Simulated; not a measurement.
# SiH4 (singlet): trial inputs and their diagnosis at distance H1–H2 along a hydrogen transfer = 0.836 Å

1 input is run for SiH4 (singlet) as typed; the log has to tell whether the result can be used and what must change.

Program: an electronic-structure code, Gaussian basis. Level of theory: the settings change from run to run. These are calculated values, not measurements.

### Step 1. The system

The geometry derives from fragments relaxed apart (PBE0/def2-TZVP) and kept rigid, so it is no stationary point. A hydrogen atom is moved between rigid fragments.

5 atoms, charge 0, spin multiplicity 1.

Atoms are counted from 1 here; the program's logs count them from 0.

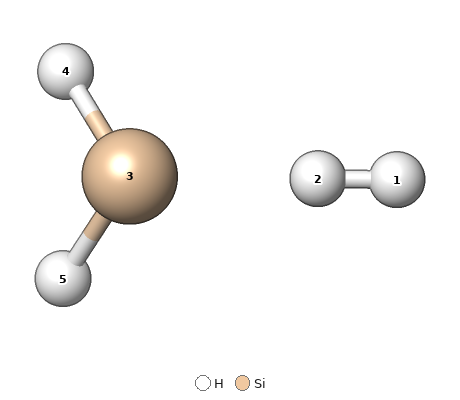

The structure; hydrogen white, silicon light orange; atoms are numbered from 1 in the order of the file.

### Step 2. Attempt 1

Input file in.yaml:

```yaml
crystal:
  periodic: [false, false, false]
  atoms:
    - {symbol: H, position_ang: [-2.712346, 0.054876, 0.000000]}
    - {symbol: H, position_ang: [-1.876346, 0.054876, 0.000000]}
    - {symbol: Si, position_ang: [0.112654, 0.054876, 0.000000]}
    - {symbol: H, position_ang: [0.724834, -0.819409, 1.090012]}
    - {symbol: H, position_ang: [0.724834, -0.819409, -1.090012]}
basis:
  gaussian: {orbitals: def2-TZVP}
magnetization: {spin_polarized: false}
correlation: {method: fic_mrcisd_q, electrons: outside_noble_gas}
accuracy: high
scf: {lower_state_search: off}
output: {forces: true}
```

Started as:

```bash
$ dft run in.yaml --threads 1 --pin off --events-out ev --progress --plain --max-ram 2393MiB
```

Standard output:

```text
Error: this correlation method needs an active space: name one as the reference
```

Run time: 0.03 s. Hardware: 1 thread of Intel Xeon 6975P-C, shared host.

Diagnosis: The run was refused. This method needs an active space and has none. Fix: add an active_space block.

### Step 3. Summary

```csv
attempt,level,ended,cause,time
1,'fic_mrcisd_q'/def2-TZVP,refused,this method needs an active space and has none,0.03 s
```

1 refused.
